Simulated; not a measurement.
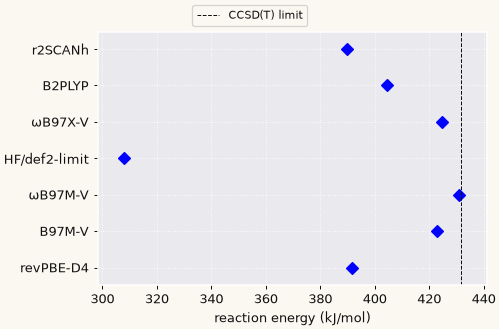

Electronic reaction energy of C₂H₂F₄ (FCC(F)(F)F) → CF₃ (F[C](F)F) [doublet] + CH₂F ([CH2]F) [doublet] (SMILES in brackets) at several levels (functionals in def2-TZVPP unless a basis is named), isolated molecules at PBE0-D4 triple-zeta geometries, minima by their frequencies, no zero-point or thermal terms. The line is frozen-core CCSD(T) at the basis limit (MP2 extrapolated from triple and quadruple zeta, plus CCSD(T) less MP2 in a smaller set). B2PLYP holds a correlation term that converges slowly with the basis, so part of the distance to the limit is basis error. No dispersion term is added to r2SCANh and B2PLYP. The limit lies 9.5 kJ/mol from CCSD(T)/def2-TZVPP, so the line itself is uncertain by a part of that.

What do zero-point energy and temperature add?

Zero-point change −22.7 kJ/mol; at 298.15 K and 1 bar the CCSD(T) limit plus thermal terms gives an enthalpy of reaction of 414.1 and a free energy of 359.1 kJ/mol (harmonic PBE0-D4 modes, ideal gas).

Give the values.

```csv
level,kJ/mol,less CCSD(T) limit
r2SCANh,389.8,−41.7
B2PLYP,404.4,−27.1
ωB97X-V,424.5,−7.0
HF/def2-limit,308.1,−123.4
ωB97M-V,430.9,−0.6
B97M-V,422.8,−8.7
revPBE-D4,391.5,−40.0
CCSD(T) limit,431.5,0.0
```
